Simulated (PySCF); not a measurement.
**C₂H₉NSi₃ (SMILES N#CC([SiH3])([SiH3])[SiH3]): density, localisation and related maps**

```xyz
15

N     0.0798    0.4502    2.7941
C     0.0471    0.2680    1.6607
C     0.0075    0.0430    0.2631
Si   -0.9370    1.5205   -0.5133
Si    1.8250   -0.0406   -0.3419
Si   -0.9136   -1.6166   -0.0098
H    -0.9877    1.3016   -1.9595
H    -2.2903    1.5762    0.0392
H    -0.2263    2.7632   -0.2127
H     1.8010   -0.2736   -1.7866
H     2.4948    1.2248   -0.0426
H     2.5129   -1.1377    0.3382
H    -0.9655   -1.8623   -1.4517
H    -0.1859   -2.6921    0.6634
H    -2.2664   -1.5166    0.5374
```

Geometry: GFN2-xTB.

These are results of PySCF 2.14.0, PBE0/pcSseg-1, SCF density, gas phase, non-relativistic, not measurements.

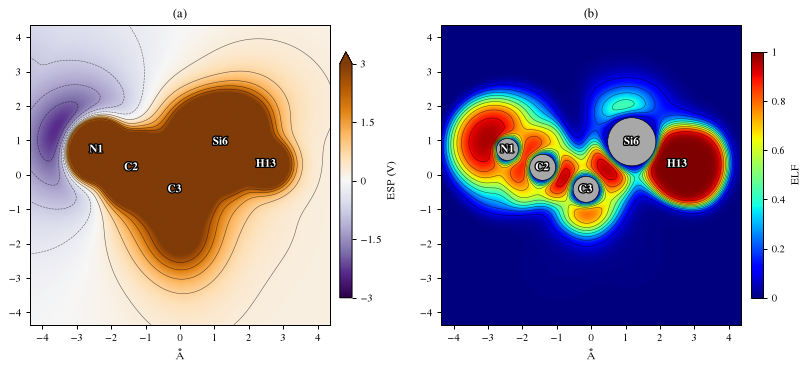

Figure 1. (a) electrostatic potential; (b) electron localisation function on the plane of atoms C3, Si6 and H13. Grey discs cover the atomic cores in the ELF map.

Q: Interpret the plot.

A:
- The plane passes through N, C, Si and H nuclei.
- C–N (1.15 Å): the ELF peaks at about 0.85 between the atoms; a multiple bond.
- C–C (1.42 Å): the ELF peaks at about 0.95 between the atoms: a covalent bond.
- C–Si (1.92 Å): the ELF peaks at about 0.95 between the atoms, as expected for a shared electron pair.
- Si–H (1.46 Å): the ELF climbs to about 1 towards the hydrogen, as it does in any bond to H.
- The ELF also peaks beside N1, away from the bonds: lone-pair regions.
- In this plane, outside the dense part of the molecule, the potential is most negative (−2.4 V) near N1.

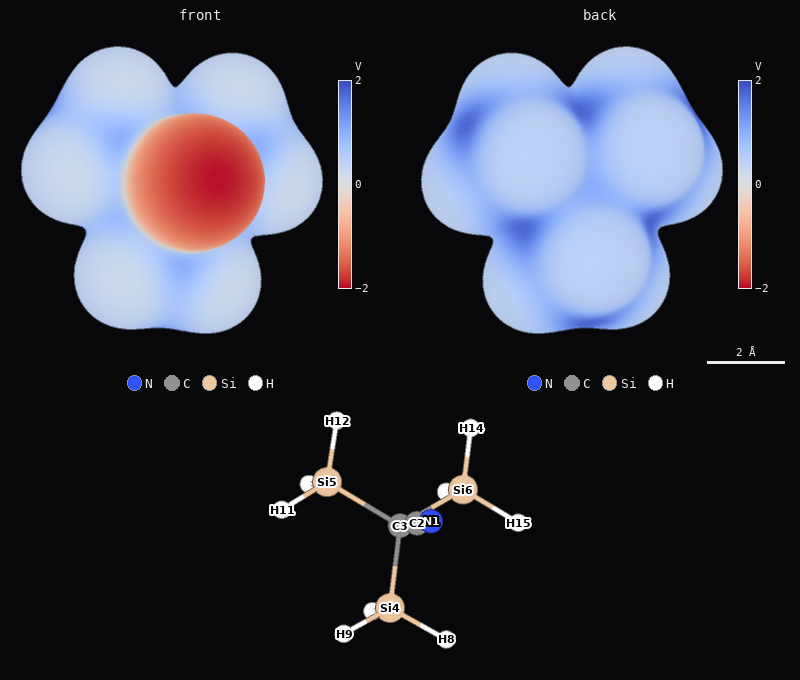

Figure 2. The electrostatic potential painted on the density surface at 0.002 e/bohr³, seen from the front and from behind; the colour scale runs from red (negative) to blue (positive). The bare structure is drawn below in the same view.

Q: Where is the surface potential most negative and most positive?

A: The most negative region (about −1.9 V, or −44 kcal/mol for a unit charge) lies over N1, the most positive (about +1.7 V, or +39 kcal/mol for a unit charge) over Si4, Si5 and Si6. N1 is a likely acceptor of a hydrogen bond.

Q: How polar is the molecule by this calculation?

A: Its dipole moment is 3.80 D.

The PBE0/pcSseg-1 NMR shielding run behind this (15 atoms in its input) took 26 s of wall time on one thread of Arm Neoverse V2, with a peak memory of 0.72 GiB. The host was shared with other jobs, which can slow a run.
